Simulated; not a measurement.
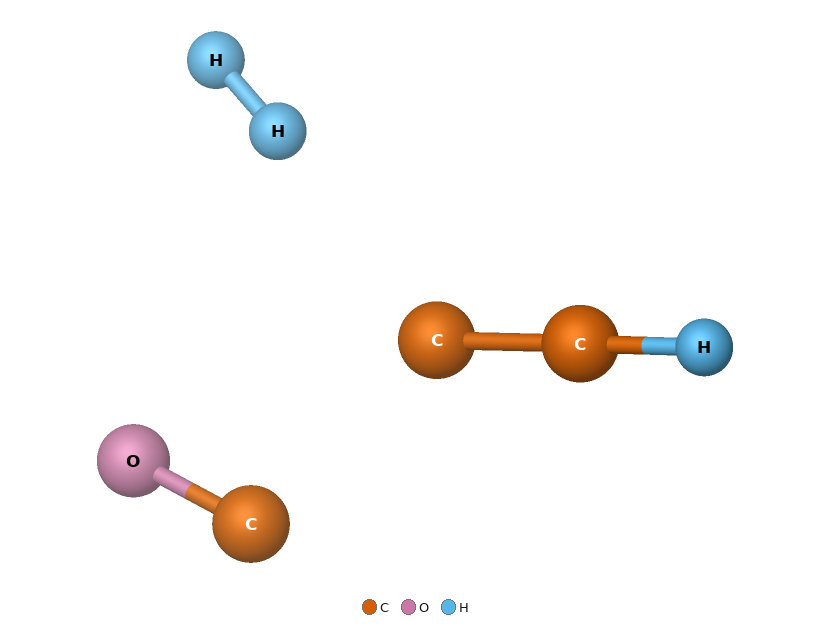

The picture comes from a calculation with the program.

The picture shows a molecular structure as a ball-and-stick model. Every bond is drawn as one stick, whatever its order.

Charge −1, singlet.

What is the molecular formula?

Answer. C3H3O(-), 7 atoms: 3 carbon, 3 hydrogen and 1 oxygen. Judged by distances it falls into 3 fragments: C2H, CO, H2.

How many bonds of each kind are drawn?

Answer. 1 C–C, 1 C–O, 1 C–H, 1 H–H. Sticks follow a distance rule.

Which point group does it belong to?

Answer. Cs.

The run behind this (7 atoms in its input) took 71 s of wall time on 2 threads of Arm Neoverse V1. The host was shared, and the program was a development build.
